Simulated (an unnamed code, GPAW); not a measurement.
## A 3-layer slab of V(100): converging a work function

Aim: the settings at which the work function of a 3-layer slab of V(100) stops moving.

Method: unnamed-code plane waves; slab in vacuum with a dipole correction, relaxation, in the first sound run; inputs show where later runs differ, in GPAW 26.7.0 and the unnamed code.

## (1) The structure

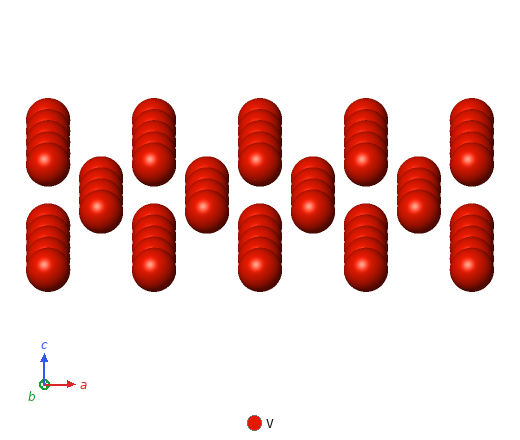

Start, viewed nearly edge on; vanadium red. 4×4×1 cells are drawn. Some periodic images of atoms are drawn too.

The cell holds 3 atoms: 3 V. Its edges and angles: a = 3.020 Å, b = 3.020 Å, c = 17.020 Å, α = 90.0°, β = 90.0°, γ = 90.0°. Vacuum lies along c.

## (2) Relaxing the atoms

Forces are removed first; all later runs use this geometry. The lowest 1 atoms are held at bulk positions and keep their forces.

Contents of input.yaml:

```yaml
crystal:
  lattice:
    - [3.02, 0.0, 0.0]
    - [0.0, 3.02, 0.0]
    - [0.0, 0.0, 17.02]
  atoms:
    - { symbol: V, position: [0.0, 0.0, 0.4112808461] }
    - { symbol: V, position: [0.5, 0.5, 0.5] }
    - { symbol: V, position: [0.0, 0.0, 0.5887191539] }
kpoints:
  mp_grid: { grid: [10, 10, 1] }
hamiltonian:
  xc: pbe
scf:
  occupations: { method: fermi_dirac, width: 0.1 }
efield:
  axis: 3
  dipole_correction: true
  ramp_width: 0.05
relax:
  f_tol: 0.02
  max_steps: 60
  constraints: [{ sites: [0] }]
output:
  write_potential: true
  write_density: true
  volumetric_format: npy
```

The run is started by

```
dft run input.yaml --threads 4 --pin off --max-ram 8192MiB --backend cpu --events-out ev --progress --plain --runs-dir out
```

Numbers of over 12 decimals in the logs are rounded to 6 here.

Output:

```text
Engine: dft, x86_64-unknown-linux-gnu
Pseudopotentials: kind: paw
Pseudopotential: V, paw, valence charge 13, recommended cutoff 420 eV (normal), V.paw
Functional definition: PBE
  parameter kappa = 0.804
  parameter beta = 0.066725
  exchange = pbe_x(kappa = kappa, mu = beta*pi^2/3)
  correlation = pbe_c(beta = beta)
Crystal: 3 atoms, lattice volume = 155.229 Å³
Basis set: ecut = 420 eV, 2985 PW (Γ), exchange–correlation on 48×48×240 points (8 copies of the dense FFT grid, shifted against one another)
Bands: 24, of which v1, the nominal top of the filled ones, is band 20 counted from 1 (19 counted from 0)
Symmetry: 8 space group operations
k-points: 21 of 100
Non-local potential: V, projectors of the file, l = 0: 3, l = 1: 2, l = 2: 3, l = 3: 1
PAW form: soft (Blöchl's): semilocal exchange-correlation on the pseudo side does not see the compensation charge
PAW one-centre angular grid: V, 590 points (default); XC on 64 Gauss nodes
Initial density: superposition of atomic densities (neutral atoms: chi_scale 0, normalization atom), corrected by the library's trained network
Initial wavefunctions: pseudopotential atomic-orbital guess
Functional: x = pbe(κ = 0.804, μ = 0.219515), c = pbe(β = 0.066725)
SCF iter   1: F=—  HF=-8734.172733 eV  |F-HF|=—  |Δ(HF+E_count)|=         —  Δρ=6.23e-3  dr2=8.60e-2  ethr=1.77e-3  p=0.000 e·Å  D=1.31e-13 V/Å  ΔV_dip=-0.00 eV  dr2_dipole=1.98e-8  V_vac-E_F(+/−)=3.70/3.69 eV  ⟨swp⟩=5.9  Hψ=4617  notcnv=0
efield: sawtooth ramp at fractional position 0.9750 (placed from the atoms, in the widest stretch of the axis that holds none; the zero of the levels goes with the place), width 0.0500; the density the first Hamiltonian is built on has a dipole p = 0.000 e·Å; the dipole correction subtracts the counter field D = 1.31e-13 V/Å, which shifts the + side's vacuum level by -0.00 eV against the − side's; the planar-averaged density in the ramp window peaks in size at 8.4e-5 e/Å³
automatic band count: the SCF goes on with 28 bands, as 24 were too few: the levels above may hold too much charge
preconditioner: auto → LDOS  [metal: Δε(μ)=0.021 eV  Ē_g=2.895 eV  σ=0.100 eV  W_gap=0.05  n_scr=22 (ndim 8)  ℏωp=11.5 eV  f_vac=0.597  D(μ)=6.13/eV (n_scr^D=50)  β→1.0]
SCF iter   2: F=—  HF=-8734.174677 eV  |F-HF|=—  |Δ(HF+E_count)|=   1.94e-3  Δρ=4.18e-3  dr2=3.22e-2  ethr=2.21e-4  p=-0.000 e·Å  D=-9.00e-6 V/Å  ΔV_dip=0.00 eV  dr2_dipole=9.04e-8  V_vac-E_F(+/−)=3.75/3.75 eV  ⟨swp⟩=2.1  Hψ=1075  notcnv=0
SCF iter   3: F=—  HF=-8734.173700 eV  |F-HF|=—  |Δ(HF+E_count)|=   9.77e-4  Δρ=1.08e-3  dr2=3.33e-3  ethr=8.26e-5  p=-0.000 e·Å  D=-2.77e-6 V/Å  ΔV_dip=0.00 eV  dr2_dipole=1.06e-9  V_vac-E_F(+/−)=3.76/3.76 eV  ⟨swp⟩=2.0  Hψ=837  notcnv=0
SCF iter   4: F=—  HF=-8734.173772 eV  |F-HF|=—  |Δ(HF+E_count)|=   7.22e-5  Δρ=3.74e-4  dr2=3.49e-4  ethr=8.54e-6  p=-0.000 e·Å  D=-1.90e-6 V/Å  ΔV_dip=0.00 eV  dr2_dipole=4.01e-9  V_vac-E_F(+/−)=3.78/3.78 eV  ⟨swp⟩=2.0  Hψ=677  notcnv=0
SCF iter   5: F=—  HF=-8734.173737 eV  |F-HF|=—  |Δ(HF+E_count)|=   3.45e-5  Δρ=9.43e-5  dr2=5.48e-5  ethr=8.96e-7  p=-0.000 e·Å  D=-9.43e-7 V/Å  ΔV_dip=0.00 eV  dr2_dipole=9.12e-10  V_vac-E_F(+/−)=3.79/3.79 eV  ⟨swp⟩=2.0  Hψ=669  notcnv=0
SCF iter   6: F=-8734.173737 eV  HF=-8734.173738 eV  |F-HF|=1.05e-6  |Δ(HF+E_count)|=   3.26e-7  Δρ=3.85e-5  dr2=3.12e-6  ethr=2.56e-8  p=0.000 e·Å  D=4.04e-7 V/Å  ΔV_dip=-0.00 eV  dr2_dipole=1.36e-13  V_vac-E_F(+/−)=3.81/3.81 eV  ⟨swp⟩=11.1  Hψ=4863  notcnv=0
SCF 1 converged in 6 iterations: F = -8734.173737 eV  dr2 = 3.12e-6
  Residual-converged pass: ⟨swp⟩=1.3  Hψ=678  notcnv=0  max |occ|·‖R‖ = 7.1e-9 eV (tolerance 1.0e-8 eV)  dr2=3.12e-6  dr2_onsite=3.72e-7  max |Δocc| = 1.8e-12
  greatest PAW one-centre occupation: 1.000 electrons in one spin orbital (limit 2), on the V atom at site 1 (counted from 0), in its partial waves of l = 0
relax step   1: F+E_penalty+E_count = -8734.17373665 eV  Δ(F+E_penalty+E_count) = +0.000e0 eV  max|allowed force component| = 1.348e0 eV/Å  Δτ_max = 0.0000 Å  (6 SCF iters, dr2 threshold 1.00e-5 eV, accepted)
Bands: 28, of which v1, the nominal top of the filled ones, is band 20 counted from 1 (19 counted from 0)
Initial density: handed on by an earlier stage of this run
Initial wavefunctions: those handed on with the density
SCF iter   1: F=—  HF=-8734.629889 eV  |F-HF|=—  |Δ(HF+E_count)|=         —  Δρ=3.50e-2  dr2=7.74e0  ethr=3.10e-3  p=-0.000 e·Å  D=-4.82e-7 V/Å  ΔV_dip=0.00 eV  dr2_dipole=1.46e0  V_vac-E_F(+/−)=3.91/3.91 eV  ⟨swp⟩=4.9  Hψ=1802  notcnv=0
efield: sawtooth ramp at fractional position 0.9750 (handed on by an earlier solve), width 0.0500; the density the first Hamiltonian is built on has a dipole p = -0.000 e·Å; the dipole correction subtracts the counter field D = -4.82e-7 V/Å, which shifts the + side's vacuum level by +0.00 eV against the − side's; the planar-averaged density in the ramp window peaks in size at 6.8e-6 e/Å³
preconditioner: auto → LDOS  [metal: Δε(μ)=0.029 eV  Ē_g=3.119 eV  σ=0.100 eV  W_gap=0.07  n_scr=22 (ndim 8)  ℏωp=11.5 eV  f_vac=0.610  D(μ)=4.39/eV (n_scr^D=32)  β→1.0]
SCF iter   2: F=—  HF=-8734.599165 eV  |F-HF|=—  |Δ(HF+E_count)|=   3.07e-2  Δρ=4.02e-2  dr2=7.59e0  ethr=3.10e-3  p=0.029 e·Å  D=3.39e-2 V/Å  ΔV_dip=-0.58 eV  dr2_dipole=1.27e0  V_vac-E_F(+/−)=3.32/3.90 eV  ⟨swp⟩=2.0  Hψ=1050  notcnv=0
SCF iter   3: F=—  HF=-8734.401248 eV  |F-HF|=—  |Δ(HF+E_count)|=   1.98e-1  Δρ=2.28e-3  dr2=1.23e-2  ethr=3.10e-3  p=0.014 e·Å  D=1.59e-2 V/Å  ΔV_dip=-0.27 eV  dr2_dipole=3.53e-3  V_vac-E_F(+/−)=3.57/3.84 eV  ⟨swp⟩=2.1  Hψ=907  notcnv=0
SCF iter   4: F=—  HF=-8734.401566 eV  |F-HF|=—  |Δ(HF+E_count)|=   3.18e-4  Δρ=1.24e-3  dr2=4.30e-3  ethr=3.16e-5  p=0.009 e·Å  D=1.05e-2 V/Å  ΔV_dip=-0.18 eV  dr2_dipole=1.49e-3  V_vac-E_F(+/−)=3.64/3.82 eV  ⟨swp⟩=3.0  Hψ=1344  notcnv=0
SCF iter   5: F=—  HF=-8734.401625 eV  |F-HF|=—  |Δ(HF+E_count)|=   5.88e-5  Δρ=6.53e-4  dr2=1.80e-3  ethr=1.10e-5  p=0.006 e·Å  D=7.28e-3 V/Å  ΔV_dip=-0.12 eV  dr2_dipole=6.45e-4  V_vac-E_F(+/−)=3.67/3.79 eV  ⟨swp⟩=2.0  Hψ=711  notcnv=0
SCF iter   6: F=—  HF=-8734.401651 eV  |F-HF|=—  |Δ(HF+E_count)|=   2.55e-5  Δρ=1.74e-4  dr2=8.10e-5  ethr=2.56e-7  p=0.003 e·Å  D=4.02e-3 V/Å  ΔV_dip=-0.07 eV  dr2_dipole=8.40e-6  V_vac-E_F(+/−)=3.70/3.77 eV  ⟨swp⟩=11.1  Hψ=4793  notcnv=0
SCF iter   7: F=-8734.401646 eV  HF=-8734.401659 eV  |F-HF|=1.38e-5  |Δ(HF+E_count)|=   8.63e-6  Δρ=7.96e-5  dr2=2.41e-5  ethr=2.08e-7  p=0.002 e·Å  D=2.30e-3 V/Å  ΔV_dip=-0.04 eV  dr2_dipole=9.96e-8  V_vac-E_F(+/−)=3.72/3.75 eV  ⟨swp⟩=11.7  Hψ=4976  notcnv=0
[...]
SCF iter   2: F=—  HF=-8734.876073 eV  |F-HF|=—  |Δ(HF+E_count)|=   6.02e-2  Δρ=5.77e-2  dr2=1.35e1  ethr=3.10e-3  p=0.020 e·Å  D=2.31e-2 V/Å  ΔV_dip=-0.39 eV  dr2_dipole=1.93e0  V_vac-E_F(+/−)=3.52/3.91 eV  ⟨swp⟩=2.0  Hψ=1083  notcnv=0
SCF iter   3: F=—  HF=-8734.545619 eV  |F-HF|=—  |Δ(HF+E_count)|=   3.30e-1  Δρ=1.60e-2  dr2=1.16e0  ethr=3.10e-3  p=0.014 e·Å  D=1.67e-2 V/Å  ΔV_dip=-0.28 eV  dr2_dipole=1.92e-1  V_vac-E_F(+/−)=3.55/3.83 eV  ⟨swp⟩=2.0  Hψ=854  notcnv=0
SCF iter   4: F=—  HF=-8734.520158 eV  |F-HF|=—  |Δ(HF+E_count)|=   2.55e-2  Δρ=2.41e-3  dr2=1.02e-2  ethr=2.97e-3  p=0.008 e·Å  D=9.76e-3 V/Å  ΔV_dip=-0.17 eV  dr2_dipole=3.37e-5  V_vac-E_F(+/−)=3.64/3.80 eV  ⟨swp⟩=1.2  Hψ=649  notcnv=0
SCF iter   5: F=—  HF=-8734.518779 eV  |F-HF|=—  |Δ(HF+E_count)|=   1.38e-3  Δρ=1.36e-3  dr2=8.52e-3  ethr=2.62e-5  p=0.006 e·Å  D=6.45e-3 V/Å  ΔV_dip=-0.11 eV  dr2_dipole=2.09e-3  V_vac-E_F(+/−)=3.66/3.77 eV  ⟨swp⟩=2.0  Hψ=856  notcnv=0
SCF iter   6: F=—  HF=-8734.518782 eV  |F-HF|=—  |Δ(HF+E_count)|=   3.29e-6  Δρ=3.44e-4  dr2=3.43e-4  ethr=2.18e-5  p=0.003 e·Å  D=3.43e-3 V/Å  ΔV_dip=-0.06 eV  dr2_dipole=1.60e-6  V_vac-E_F(+/−)=3.68/3.74 eV  ⟨swp⟩=1.5  Hψ=633  notcnv=0
SCF iter   7: F=—  HF=-8734.518823 eV  |F-HF|=—  |Δ(HF+E_count)|=   4.09e-5  Δρ=1.79e-4  dr2=1.22e-4  ethr=8.80e-7  p=0.001 e·Å  D=1.72e-3 V/Å  ΔV_dip=-0.03 eV  dr2_dipole=4.58e-6  V_vac-E_F(+/−)=3.70/3.73 eV  ⟨swp⟩=2.0  Hψ=800  notcnv=0
SCF iter   8: F=-8734.518806 eV  HF=-8734.518829 eV  |F-HF|=2.32e-5  |Δ(HF+E_count)|=   6.70e-6  Δρ=8.88e-5  dr2=2.46e-5  ethr=1.12e-7  p=0.001 e·Å  D=7.77e-4 V/Å  ΔV_dip=-0.01 eV  dr2_dipole=1.40e-6  V_vac-E_F(+/−)=3.71/3.72 eV  ⟨swp⟩=10.7  Hψ=4568  notcnv=0
SCF 3 converged in 8 iterations: F = -8734.518806 eV  dr2 = 2.46e-5
relax step   3: F+E_penalty+E_count = -8734.51880617 eV  Δ(F+E_penalty+E_count) = -1.172e-1 eV  max|allowed force component| = 1.338e-1 eV/Å  Δτ_max = 0.1967 Å  (8 SCF iters, dr2 threshold 4.37e-5 eV, accepted)
[...]
relax step   4: F+E_penalty+E_count = -8734.52142956 eV  Δ(F+E_penalty+E_count) = -2.623e-3 eV  max|allowed force component| = 2.006e-2 eV/Å  Δτ_max = 0.0227 Å  (7 SCF iters, dr2 threshold 1.12e-6 eV, accepted)
SCF iter   1: F=—  HF=-8734.521568 eV  |F-HF|=—  |Δ(HF+E_count)|=         —  Δρ=8.46e-4  dr2=5.10e-3  ethr=2.36e-4  p=0.000 e·Å  D=2.10e-4 V/Å  ΔV_dip=-0.00 eV  dr2_dipole=1.03e-3  V_vac-E_F(+/−)=3.72/3.72 eV  ⟨swp⟩=1.9  Hψ=1014  notcnv=0
efield: sawtooth ramp at fractional position 0.9750 (handed on by an earlier solve), width 0.0500; the density the first Hamiltonian is built on has a dipole p = 0.000 e·Å; the dipole correction subtracts the counter field D = 2.10e-4 V/Å, which shifts the + side's vacuum level by -0.00 eV against the − side's; the planar-averaged density in the ramp window peaks in size at 4.0e-6 e/Å³
preconditioner: auto → LDOS  [metal: Δε(μ)=0.002 eV  Ē_g=3.280 eV  σ=0.100 eV  W_gap=0.00  n_scr=22 (ndim 8)  ℏωp=11.5 eV  f_vac=0.617  D(μ)=3.34/eV (n_scr^D=10)  β→1.0]
SCF iter   2: F=—  HF=-8734.521529 eV  |F-HF|=—  |Δ(HF+E_count)|=   3.88e-5  Δρ=9.36e-4  dr2=4.15e-3  ethr=1.31e-5  p=0.000 e·Å  D=5.01e-4 V/Å  ΔV_dip=-0.01 eV  dr2_dipole=6.76e-4  V_vac-E_F(+/−)=3.71/3.72 eV  ⟨swp⟩=1.0  Hψ=756  notcnv=0
SCF iter   3: F=—  HF=-8734.521431 eV  |F-HF|=—  |Δ(HF+E_count)|=   9.82e-5  Δρ=5.80e-5  dr2=1.51e-5  ethr=1.07e-5  p=0.000 e·Å  D=3.59e-4 V/Å  ΔV_dip=-0.01 eV  dr2_dipole=4.74e-6  V_vac-E_F(+/−)=3.71/3.72 eV  ⟨swp⟩=1.0  Hψ=588  notcnv=0
SCF iter   4: F=—  HF=-8734.521464 eV  |F-HF|=—  |Δ(HF+E_count)|=   3.36e-5  Δρ=4.03e-5  dr2=3.58e-6  ethr=3.88e-8  p=0.000 e·Å  D=1.97e-4 V/Å  ΔV_dip=-0.00 eV  dr2_dipole=7.53e-8  V_vac-E_F(+/−)=3.71/3.72 eV  ⟨swp⟩=2.2  Hψ=828  notcnv=0
SCF iter   5: F=—  HF=-8734.521465 eV  |F-HF|=—  |Δ(HF+E_count)|=   4.06e-7  Δρ=1.60e-5  dr2=9.11e-7  ethr=9.19e-9  p=0.000 e·Å  D=1.02e-4 V/Å  ΔV_dip=-0.00 eV  dr2_dipole=2.19e-7  V_vac-E_F(+/−)=3.72/3.72 eV  ⟨swp⟩=2.0  Hψ=759  notcnv=0
SCF iter   6: F=—  HF=-8734.521465 eV  |F-HF|=—  |Δ(HF+E_count)|=   2.90e-8  Δρ=6.53e-6  dr2=1.30e-7  ethr=2.34e-9  p=0.000 e·Å  D=4.60e-5 V/Å  ΔV_dip=-0.00 eV  dr2_dipole=8.72e-10  V_vac-E_F(+/−)=3.72/3.72 eV  ⟨swp⟩=2.0  Hψ=730  notcnv=0
SCF iter   7: F=-8734.521465 eV  HF=-8734.521465 eV  |F-HF|=7.32e-9  |Δ(HF+E_count)|=   8.17e-9  Δρ=1.49e-6  dr2=8.64e-9  ethr=2.56e-10  p=0.000 e·Å  D=1.32e-5 V/Å  ΔV_dip=-0.00 eV  dr2_dipole=2.16e-11  V_vac-E_F(+/−)=3.72/3.72 eV  ⟨swp⟩=9.3  Hψ=3499  notcnv=0
SCF 5 converged in 7 iterations: F = -8734.521465 eV  dr2 = 8.64e-9
relax step   5: F+E_penalty+E_count = -8734.52146482 eV  Δ(F+E_penalty+E_count) = -3.526e-5 eV  max|allowed force component| = 2.056e-3 eV/Å  Δτ_max = 0.0040 Å  (7 SCF iters, accepted)
NSCF: frozen V_eff on 21 k-points
the band table was solved once a step of the walk had ended and its energy, with any forces and stress, was formed, with the checks that follow a solve (2916 applications of the Hamiltonian). They found nothing against the state; the energy, forces and stress were not computed again (output.eigenvalues in the input reference)
WARN: The output density's exchange-correlation potential varies sharply where the density is thin. Do not read a vacuum level from v_tot or v_xc, or from such a field of the output density. On a cell that repeats whose density bears no net charge and no dipole along the vacuum's axis use v_es (v_loc + v_h of the components); under efield.dipole_correction with no amplitude use v_es + v_field, which holds any externa [...]
SCF converged after 7 iterations
Free energy (F): -8734.521465 eV
Harris-Foulkes:  -8734.521465 eV  (|F-HF|=7.32e-9)
Internal energy: -8734.406448 eV  (E = F + TS)
E sigma→0 (E₀):  -8734.463956 eV
Entropy (-TS):   -0.115017 eV (-38.339 meV/atom)
Fermi energy:    1.810165 eV
Dipole field:    D = 0.000006 V/Å  (p = 0.000005 e·Å, saw-weighted, corrected)
Work function:   Φ+ = 3.7168 eV   Φ− = 3.7169 eV
Levels:          The Fermi level and band energies are counted from a zero that moves with the ramp; work functions are not
--- Per-component energies (eV) ---
  E_band       = -1020.141893
  E_kinetic    = 1005.229611
  E_local      = -28268.863595  (includes V_loc(G=0)·N_el)
  E_nonlocal   = -131.479502
  E_hartree    = 13731.720308
  E_xc         = -387.760312
  E_vxc        = -491.240386  (∫ρ·V_xc dr)
  E_paw        = -3340.615912  (= ΣΔE_a)
  E_vpaw       = -597.228330  (= ΣTr[D̂ρ^β])
  E_aug_tail   = 0.000822  (compensation charges beyond the density's cutoff)
  E_efield     = 0.000000  (sawtooth field / dipole correction)
  E_vefield    = 0.000050  (∫n·V_field dr)
  E_ewald      = 8657.362132
  E_smearing   = -0.115017  (= −TS)
  E_closure    = 0.000000  (closes the sum)
  Σ components = -8734.521465   (vs F -8734.521465, Δ=0.00e0)
--- Forces (eV/Å), atoms counted from 1 ---
  atom   1  V     -0.00000000    -0.00000000    -0.00276285
  atom   2  V      0.00000000    -0.00000000     0.00062523
  atom   3  V      0.00000000     0.00000000     0.00205573
  max |Σ_I F_I| component: 8.19e-5 eV/Å
--- Band table (eV; the first three rows and the last of 21) ---
  k-point 0: bands = [... 16 lower, 0.9585, 1.6806, 1.7405, 2.0229, 2.1452, 2.1452, 2.1727, 2.1727, ... 4 higher]
  k-point 1: bands = [... 16 lower, 0.9333, 1.3925, 1.4504, 1.9964, 2.0685, 2.3181, 2.3657, 2.4837, ... 4 higher]
  k-point 2: bands = [... 16 lower, 0.9839, 1.0048, 1.1375, 1.5878, 2.2264, 2.5467, 2.6071, 3.0328, ... 4 higher]
  k-point 20: bands = [... 16 lower, 0.6294, 0.7367, 0.7367, 2.8828, 2.8828, 2.9790, 3.6340, 3.9759, ... 4 higher]
--- Relaxed structure (5 steps of the walk, 5 accepted, 0 SCFs on fresh bases) ---
  F+E_penalty+E_count = -8734.52146482 eV   max|allowed force component| = 2.056e-3 eV/Å
  atoms:
    - { symbol: V, position: [0.0, 0.0, 0.4112808461] }
    - { symbol: V, position: [0.500000, 0.500000, 0.487601] }
    - { symbol: V, position: [-2.7144338352885667e-17, 0, 0.563929] }
```

Elapsed: 6.7 s, on 4 threads of Intel Xeon Platinum 8375C at 2.90GHz (Ice Lake), shared host; peak memory 0.52 GiB; 25 s of CPU time.

This run has no spin polarisation, although V can carry a moment.

Step by step:

| step | energy less that of the first step (eV) | largest force component (eV/Å) |
| --- | --- | --- |
| 1 | 0.0000 | 1.3481 |
| 2 | -0.2279 | 0.8366 |
| 3 | -0.3451 | 0.1338 |
| 4 | -0.3477 | 0.0201 |
| 5 | -0.3477 | 0.0021 |

Forces are held to the 8 operations that the run works with; a distortion that breaks them can't arise in this run.

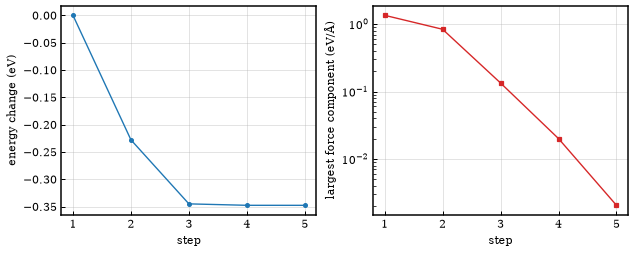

Energy and largest force along the relaxation.

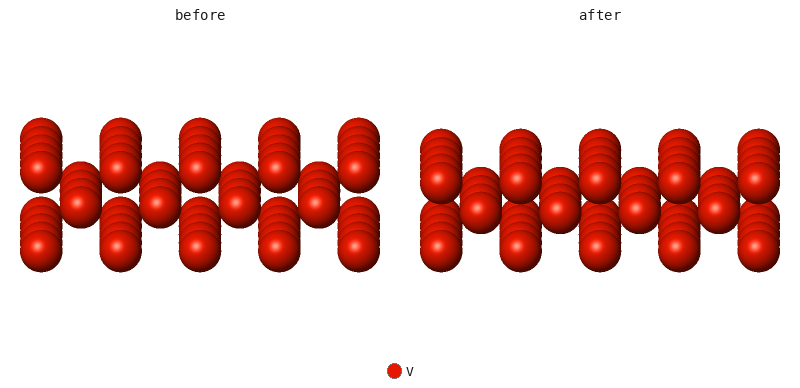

The structure before and after the relaxation, drawn at the same scale.

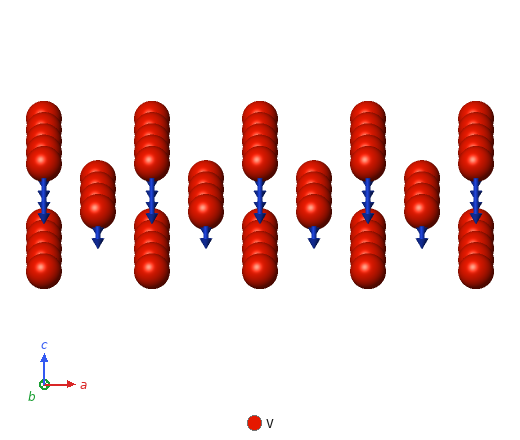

Displacements in the relaxation, exaggerated; the longest in the cell stands for 0.42 Å. 4×4×1 cells are drawn. Some periodic images of atoms are drawn too.

The atoms that moved most (Å):

| atom | dx | dy | dz | length |
| --- | --- | --- | --- | --- |
| V3 | 0.000 | 0.000 | -0.422 | 0.422 |
| V2 | 0.000 | 0.000 | -0.211 | 0.211 |

Final coordinates:

```xyz
3
Lattice="3.0200 0.0000 0.0000 0.0000 3.0200 0.0000 0.0000 0.0000 17.0200" Properties=species:S:1:pos:R:3
V     0.0000    0.0000    7.0000
V     1.5100    1.5100    8.2990
V     0.0000    0.0000    9.5981
```

This step gave:

```
free energy             : -8734.5215 eV
smearing term TS        : 0.1150 eV
symmetry operations     : 8
upper work function     : 3.717 eV
lower work function     : 3.717 eV
dipole along the normal : 5.21e-6 e·Å
dipole field            : 6.07e-6 V/Å
vacuum level above      : 5.527 eV
vacuum level below      : 5.527 eV
```

The electrostatic potential energy of an electron (with the applied field's), less the Fermi level, planar mean by z:

| z (Å) | electrostatic potential energy of an electron (with the applied field's), less the Fermi level, planar mean (eV) |
| --- | --- |
| 0 | 3.72 |
| 1 | 3.72 |
| 2 | 3.72 |
| 3 | 3.71 |
| 4 | 3.67 |
| 5 | 3.30 |
| 6 | 0.208 |
| 7 | -9.01 |
| 8 | -9.36 |
| 9 | -10.2 |
| 10 | -7.11 |
| 11 | 2.24 |
| 12 | 3.54 |
| 13 | 3.70 |
| 14 | 3.71 |
| 15 | 3.72 |
| 16 | 3.72 |

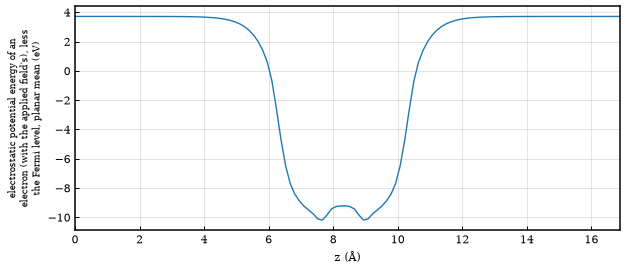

Electrostatic potential energy of an electron (with the applied field's), less the Fermi level, planar mean, plotted against z.

The valence density, planar mean oscillates, so the rows of the table below give means over windows of 1 Å about each position, cut where the curve ends. Its maxima inside the range that stand out by 2 % of the span (Å: e/Å³): 6.9: 1.50, 8.4: 1.53, 9.6: 1.50. Its minima: 7.7: 0.632, 8.9: 0.632.

The valence density, planar mean by z; means over each step:

| z (Å) | valence density, planar mean (e/Å³) |
| --- | --- |
| 2 | 1.9e-5 |
| 3 | 1.7e-4 |
| 4 | 0.00149 |
| 5 | 0.0125 |
| 6 | 0.154 |
| 7 | 1.15 |
| 8 | 1.12 |
| 9 | 0.970 |
| 10 | 0.822 |
| 11 | 0.0444 |
| 12 | 0.00536 |
| 13 | 6.2e-4 |
| 14 | 7.1e-5 |

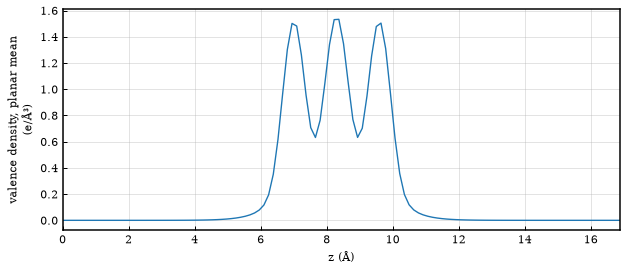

Valence density, planar mean against z.

The relaxation lowered the energy of the cell by 0.348 eV.

[end of part 1 of 3]

[Logs are printed without paths, hosts, clocks, repeated set-up lines and the standing remarks that a program may print on its own settings, such as how far it seeks lower states.]

[Hosts, paths, dates, database ids (printed as entryN), source tags and the programs' standing remarks are cut or masked in the printed files.]
